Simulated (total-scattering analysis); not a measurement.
# Nearest neighbours in liquid Cu

800 atoms of liquid Cu at 1550 K were simulated by classical molecular dynamics, EAM Cu potential (Mishin et al., Phys. Rev. B 63, 224106 (2001)). The density is 7.73 g/cm³. All curves are averages over 8.0 ps. How it was made: 800 atoms placed at random at 7.99 g/cm³, melted at 1830 K for 8 ps, cooled at 100 K/ps.

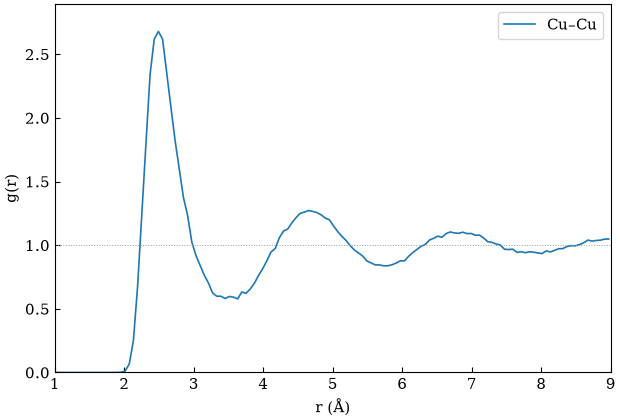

The Cu–Cu curve has its first peak at 2.48 Å and its first minimum at 3.54 Å. Counting up to there gives 13.03 Cu atoms around each Cu. g(r) doesn't fall to zero there (it stays at 0.59), so the count depends somewhat on where the shell is taken to end. Far out g(r) tends to 1, the average density: there is no long-range order.

Run time: 41 s on 1 thread of Intel Xeon Platinum 8488C (Sapphire Rapids), shared host (LAMMPS, dynamics of 32235 steps in all, Cu, 800 atoms).
